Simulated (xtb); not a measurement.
CH₉BSi₂: geometry relaxation (part 1 of 4)

- system: CH₉BSi₂
- method: GFN2-xTB (xtb 6.7.1 later snapshot)

The geometry: force field.

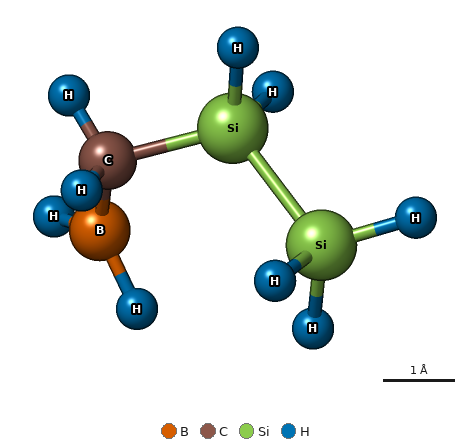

The input geometry (ball-and-stick view, seen at a tilt).

## Input (start.xyz)
```
13
start
B     -1.533000     0.577600     1.078800
C     -0.638500    -0.654500     1.092800
Si     0.991400    -0.238700     0.321800
Si     0.873600     0.170600    -1.855700
H     -1.896500     1.099800     0.019400
H     -1.993000     1.091800     2.075900
H     -1.080400    -1.475100     0.526800
H     -0.443700    -0.956900     2.137600
H      1.934400    -1.366600     0.559100
H      1.598400     0.941600     1.023900
H      0.206900    -1.021600    -2.483400
H      2.137600     0.454900    -2.418300
H     -0.136700     1.342400    -2.063900
```

## File input.inp
```
$chrg 0
$spin 0
$end
```

Command:
```bash
xtb start.xyz --gfn 2 --input input.inp --opt -P 1 > run.log
```

## Log
```
* xtb version 6.7.1
   ID    Z sym.   atoms
    1    5 B      1
    2    6 C      2
    3   14 Si     3, 4
    4    1 H      5-13

           -------------------------------------------------
          |                Calculation Setup                |
           -------------------------------------------------

          program call               : xtb start.xyz --gfn 2 --input input.inp --opt -P 1
          coordinate file            : start.xyz
          omp threads                :                     1

           -------------------------------------------------
          |                 G F N 2 - x T B                 |
           -------------------------------------------------

      * Hamiltonian:
        H0-scaling (s, p, d)           1.850000    2.230000    2.230000
        zeta-weighting                 0.500000
      * Dispersion:
        s8                             2.700000
        a1                             0.520000
        a2                             5.000000
        s9                             5.000000
      * Repulsion:
        kExp                           1.500000    1.000000
        rExp                           1.000000
      * Coulomb:
        alpha                          2.000000
        third order                    shell-resolved
        anisotropic                    true
        a3                             3.000000
        a5                             4.000000
        cn-shift                       1.200000
        cn-exp                         4.000000
        max-rad                        5.000000

          ...................................................
          :                      SETUP                      :
          :.................................................:
          :  # basis functions                  37          :
          :  # atomic orbitals                  35          :
          :  # shells                           19          :
          :  # electrons                        24          :
          :  max. iterations                   250          :
          :  Hamiltonian                  GFN2-xTB          :
          :  restarted?                      false          :
          :  GBSA solvation                  false          :
          :  PC potential                    false          :
          :  electronic temp.          300.0000000     K    :
          :  accuracy                    1.0000000          :
          :  -> integral cutoff          0.2500000E+02      :
          :  -> integral neglect         0.1000000E-07      :
          :  -> SCF convergence          0.1000000E-05 Eh   :
          :  -> wf. convergence          0.1000000E-03 e    :
          :  Broyden damping             0.4000000          :
          :  net charge                          0          :
          :  unpaired electrons                  0          :
          ...................................................

 iter      E             dE          RMSdq      gap      omega  full diag
   1    -11.2212959 -0.112213E+02  0.798E+00    4.68       0.0  T
   2    -11.4825362 -0.261240E+00  0.572E+00    2.19       1.0  T
   3    -11.4924673 -0.993108E-02  0.329E+00    3.76       1.0  T
   4    -11.4871776  0.528970E-02  0.169E+00    2.60       1.0  T
   5    -11.5079871 -0.208095E-01  0.557E-01    3.37       1.0  T
   6    -11.5081447 -0.157588E-03  0.343E-01    3.39       1.0  T
   7    -11.5083361 -0.191397E-03  0.175E-01    3.34       1.0  T
   8    -11.5083286  0.751544E-05  0.726E-02    3.34       1.0  T
   9    -11.5083417 -0.131474E-04  0.362E-02    3.36       1.0  T
  10    -11.5083420 -0.281260E-06  0.167E-02    3.38       1.7  T
  11    -11.5083428 -0.809974E-06  0.585E-03    3.37       4.7  T
  12    -11.5083430 -0.174333E-06  0.283E-03    3.37       9.8  T
  13    -11.5083430 -0.209837E-07  0.165E-03    3.37      16.8  T
  14    -11.5083430 -0.249049E-07  0.716E-04    3.37      38.7  T
  15    -11.5083430 -0.255583E-08  0.134E-04    3.37     207.4  T

   *** convergence criteria satisfied after 15 iterations ***

         #    Occupation            Energy/Eh            Energy/eV
      -------------------------------------------------------------
         1        2.0000           -0.7699678             -20.9519
       ...           ...                  ...                  ...
         6        2.0000           -0.4407047             -11.9922
         7        2.0000           -0.4367328             -11.8841
         8        2.0000           -0.4243307             -11.5466
         9        2.0000           -0.4224431             -11.4953
        10        2.0000           -0.4112205             -11.1899
        11        2.0000           -0.4011550             -10.9160
        12        2.0000           -0.3661521              -9.9635 (HOMO)
        13                         -0.2423604              -6.5950 (LUMO)
        14                         -0.2098339              -5.7099
        15                         -0.1971204              -5.3639
        16                         -0.1784541              -4.8560
        17                         -0.1576033              -4.2886
       ...                                ...                  ...
        35                          0.9998150              27.2064
      -------------------------------------------------------------
                  HL-Gap            0.1237916 Eh            3.3685 eV
             Fermi-level           -0.3042563 Eh           -8.2792 eV

 SCC (total)                   0 d,  0 h,  0 min,  0.008 sec
 SCC setup                      ...        0 min,  0.000 sec (  1.295%)
 Dispersion                     ...        0 min,  0.000 sec (  0.656%)
 classical contributions        ...        0 min,  0.000 sec (  0.137%)
 integral evaluation            ...        0 min,  0.001 sec ( 11.420%)
 iterations                     ...        0 min,  0.005 sec ( 63.855%)
 molecular gradient             ...        0 min,  0.002 sec ( 21.576%)
 printout                       ...        0 min,  0.000 sec (  0.878%)

         :::::::::::::::::::::::::::::::::::::::::::::::::::::
         ::                     SUMMARY                     ::
         :::::::::::::::::::::::::::::::::::::::::::::::::::::
         :: total energy             -11.373675116838 Eh    ::
         :: gradient norm              0.093750280264 Eh/a0 ::
         :: HOMO-LUMO gap              3.368541532593 eV    ::
         ::.................................................::
         :: SCC energy               -11.508327400773 Eh    ::
         :: -> isotropic ES            0.038877315954 Eh    ::
         :: -> anisotropic ES          0.006312106223 Eh    ::
         :: -> anisotropic XC          0.005102692338 Eh    ::
         :: -> dispersion             -0.008686609223 Eh    ::
         :: repulsion energy           0.134652283934 Eh    ::
         :: add. restraining           0.000000000000 Eh    ::
         :: total charge              -0.000000000000 e     ::
         :::::::::::::::::::::::::::::::::::::::::::::::::::::

      -----------------------------------------------------------
     |                   =====================                   |
     |                        A N C O P T                        |
     |                   =====================                   |
     |               Approximate Normal Coordinate               |
     |                Rational Function Optimizer                |
      -----------------------------------------------------------

          ...................................................
          :                      SETUP                      :
          :.................................................:
          :   optimization level            normal          :
          :   max. optcycles                   200          :
          :   ANC micro-cycles                  20          :
          :   degrees of freedom                33          :
          :.................................................:
          :   RF solver                   davidson          :
          :   write xtbopt.log                true          :
          :   linear?                        false          :
          :   energy convergence         0.5000000E-05 Eh   :
          :   grad. convergence          0.1000000E-02 Eh/α :
          :   maximum RF displ.          1.0000000          :
          :   Hlow (freq-cutoff)         0.1000000E-01      :
          :   Hmax (freq-cutoff)         5.0000000          :
          :   S6 in model hess.         20.0000000          :
          ...................................................

generating ANC from exact Hessian ...
Using Lindh-Hessian (1995)
 Shifting diagonal of input Hessian by    1.0068839212482448E-002
 Lowest  eigenvalues of input Hessian
    0.010000    0.000000    0.000000    0.000000    0.000000    0.000000
    0.000000    0.010829    0.011219    0.012378    0.013542    0.014055
    0.015213    0.016513    0.016736    0.024036    0.025132    0.027217
 Highest eigenvalues
    0.558192    0.675936    0.727056    0.944766    1.067060    1.133429

........................................................................
.............................. CYCLE    1 ..............................
........................................................................

 iter      E             dE          RMSdq      gap      omega  full diag
   1    -11.5083430 -0.115083E+02  0.287E-05    3.37       0.0  T
   2    -11.5083430 -0.366818E-11  0.181E-05    3.37    1532.5  T
   3    -11.5083430 -0.108180E-11  0.111E-05    3.37    2507.8  T
     SCC iter.                  ...        0 min,  0.001 sec
     gradient                   ...        0 min,  0.002 sec
 * total energy  :   -11.3736751 Eh     change       -0.5006484E-10 Eh
   gradient norm :     0.0937506 Eh/α   predicted     0.0000000E+00 (-100.00%)
   displ. norm   :     0.4243080 α      lambda       -0.2299256E-01
   maximum displ.:     0.1817309 α      in ANC's #9, #8, #12, ...

........................................................................
.............................. CYCLE    2 ..............................
........................................................................

 iter      E             dE          RMSdq      gap      omega  full diag
   1    -11.5158578 -0.115159E+02  0.114E+00    3.26       0.0  T
   2    -11.5160233 -0.165532E-03  0.795E-01    3.25       1.0  T
   3    -11.5160035  0.198127E-04  0.149E-01    3.32       1.0  T
   4    -11.5160410 -0.374581E-04  0.106E-01    3.27       1.0  T
   5    -11.5160602 -0.192082E-04  0.453E-02    3.28       1.0  T
   6    -11.5160608 -0.648054E-06  0.147E-02    3.29       1.9  T
   7    -11.5160608  0.553575E-07  0.910E-03    3.28       3.0  T
   8    -11.5160610 -0.207368E-06  0.303E-03    3.28       9.2  T
   9    -11.5160610 -0.393360E-09  0.130E-03    3.28      21.4  T
  10    -11.5160610 -0.238963E-08  0.745E-04    3.28      37.2  T
  11    -11.5160610 -0.205336E-09  0.190E-04    3.28     146.2  T
     SCC iter.                  ...        0 min,  0.003 sec
     gradient                   ...        0 min,  0.002 sec
 * total energy  :   -11.3864464 Eh     change       -0.1277130E-01 Eh
   gradient norm :     0.0350559 Eh/α   predicted    -0.1356604E-01 (   6.22%)
   displ. norm   :     0.3591113 α      lambda       -0.6088979E-02
   maximum displ.:     0.2081847 α      in ANC's #8, #9, #7, ...

........................................................................
.............................. CYCLE    3 ..............................
........................................................................

 iter      E             dE          RMSdq      gap      omega  full diag
   1    -11.5240365 -0.115240E+02  0.968E-01    3.49       0.0  T
   2    -11.5240727 -0.361962E-04  0.640E-01    3.54       1.0  T
   3    -11.5240636  0.915744E-05  0.116E-01    3.52       1.0  T
   4    -11.5240851 -0.215007E-04  0.686E-02    3.56       1.0  T
   5    -11.5240888 -0.375057E-05  0.285E-02    3.55       1.0  T
   6    -11.5240894 -0.608046E-06  0.120E-02    3.55       2.3  T
   7    -11.5240895 -0.539875E-07  0.549E-03    3.55       5.1  T
   8    -11.5240895 -0.113428E-07  0.261E-03    3.55      10.6  T
   9    -11.5240895 -0.547895E-08  0.162E-03    3.55      17.1  T
  10    -11.5240895 -0.141030E-08  0.333E-04    3.55      83.2  T
  11    -11.5240895 -0.510845E-10  0.110E-04    3.55     253.0  T
     SCC iter.                  ...        0 min,  0.003 sec
     gradient                   ...        0 min,  0.002 sec
 * total energy  :   -11.3888936 Eh     change       -0.2447223E-02 Eh
   gradient norm :     0.0110898 Eh/α   predicted    -0.3437106E-02 (  40.45%)
   displ. norm   :     0.1802052 α      lambda       -0.9096530E-03
   maximum displ.:     0.1250026 α      in ANC's #6, #3, #12, ...

........................................................................
.............................. CYCLE    4 ..............................
........................................................................

 iter      E             dE          RMSdq      gap      omega  full diag
   1    -11.5221587 -0.115222E+02  0.528E-01    3.54       0.0  T
   2    -11.5221682 -0.952137E-05  0.329E-01    3.56       1.0  T
   3    -11.5221649  0.336403E-05  0.369E-02    3.55       1.0  T
   4    -11.5221720 -0.712731E-05  0.201E-02    3.57       1.4  T
   5    -11.5221723 -0.359520E-06  0.946E-03    3.56       2.9  T
   6    -11.5221724 -0.109742E-06  0.471E-03    3.57       5.9  T
   7    -11.5221724  0.701849E-08  0.361E-03    3.57       7.7  T
   8    -11.5221725 -0.135159E-07  0.188E-03    3.57      14.7  T
   9    -11.5221725 -0.750205E-09  0.124E-03    3.57      22.4  T
  10    -11.5221725 -0.829317E-09  0.235E-04    3.57     117.9  T
  11    -11.5221725 -0.155769E-10  0.645E-05    3.57     429.9  T
     SCC iter.                  ...        0 min,  0.003 sec
     gradient                   ...        0 min,  0.002 sec
 * total energy  :   -11.3894176 Eh     change       -0.5240083E-03 Eh
   gradient norm :     0.0078954 Eh/α   predicted    -0.4695973E-03 ( -10.38%)
   displ. norm   :     0.2199218 α      lambda       -0.6090658E-03
   maximum displ.:     0.1355450 α      in ANC's #6, #3, #5, ...

........................................................................
.............................. CYCLE    5 ..............................
........................................................................

 iter      E             dE          RMSdq      gap      omega  full diag
   1    -11.5198990 -0.115199E+02  0.624E-01    3.55       0.0  T
   2    -11.5199082 -0.921451E-05  0.385E-01    3.58       1.0  T
   3    -11.5198946  0.136187E-04  0.432E-02    3.56       1.0  T
   4    -11.5199124 -0.177860E-04  0.175E-02    3.58       1.6  T
   5    -11.5199124  0.694046E-09  0.900E-03    3.58       3.1  T
   6    -11.5199125 -0.160017E-06  0.449E-03    3.57       6.2  T
   7    -11.5199125 -0.776478E-08  0.195E-03    3.58      14.2  T
   8    -11.5199125 -0.150510E-08  0.114E-03    3.58      24.4  T
   9    -11.5199125 -0.251109E-09  0.309E-04    3.57      89.7  T
  10    -11.5199125 -0.623821E-10  0.225E-04    3.57     123.1  T
     SCC iter.                  ...        0 min,  0.003 sec
     gradient                   ...        0 min,  0.002 sec
 * total energy  :   -11.3896892 Eh     change       -0.2715159E-03 Eh
   gradient norm :     0.0087760 Eh/α   predicted    -0.3192606E-03 (  17.58%)
   displ. norm   :     0.1428035 α      lambda       -0.3635052E-03
   maximum displ.:     0.0972580 α      in ANC's #6, #3, #7, ...

........................................................................
.............................. CYCLE    6 ..............................
........................................................................

 iter      E             dE          RMSdq      gap      omega  full diag
   1    -11.5207441 -0.115207E+02  0.421E-01    3.59       0.0  T
   2    -11.5207493 -0.519266E-05  0.257E-01    3.61       1.0  T
   3    -11.5207345  0.148235E-04  0.524E-02    3.59       1.0  T
   4    -11.5207523 -0.178655E-04  0.123E-02    3.61       2.3  T
   5    -11.5207523 -0.211396E-08  0.495E-03    3.61       5.6  T
   6    -11.5207524 -0.551736E-07  0.340E-03    3.61       8.2  T
   7    -11.5207524 -0.119543E-07  0.201E-03    3.61      13.8  T
   8    -11.5207524 -0.120745E-08  0.799E-04    3.61      34.7  T
   9    -11.5207524 -0.747411E-09  0.400E-04    3.61      69.3  T
     SCC iter.                  ...        0 min,  0.003 sec
     gradient                   ...        0 min,  0.002 sec
 * total energy  :   -11.3899429 Eh     change       -0.2537613E-03 Eh
   gradient norm :     0.0079575 Eh/α   predicted    -0.1854580E-03 ( -26.92%)
   displ. norm   :     0.1866362 α      lambda       -0.4215784E-03
   maximum displ.:     0.1246824 α      in ANC's #6, #3, #7, ...

........................................................................
.............................. CYCLE    7 ..............................
........................................................................
```

Timing: the xtb run behind this (13 atoms in its input) took 0.14 s (wall time) on one thread of Arm Neoverse V1. The host was shared with other jobs.
